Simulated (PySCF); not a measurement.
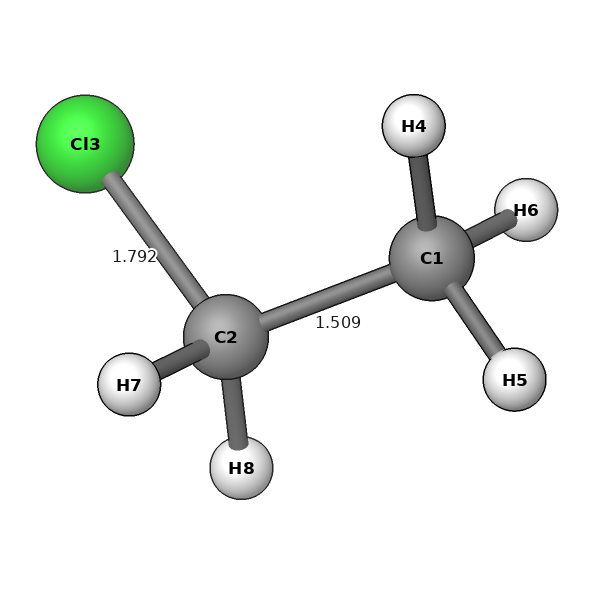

Bond lengths are marked in Å; every bond is drawn as one stick. The computed structure is the end point of a PBE0-D3(BJ)/def2-SVP optimisation. No frequency run is at hand to confirm it as a minimum.

Assign a bond order to each marked bond.

Answer. C1–C2 single; C2–Cl3 single.

Write the SMILES.

Answer. CCCl

Timing: the PBE0-D3(BJ)/def2-SVP geometry optimisation behind this (8 atoms in its input) needed 4 s on one thread of Arm Neoverse V1, with a peak memory of 0.3 GiB. The host was shared, so the time is rough.
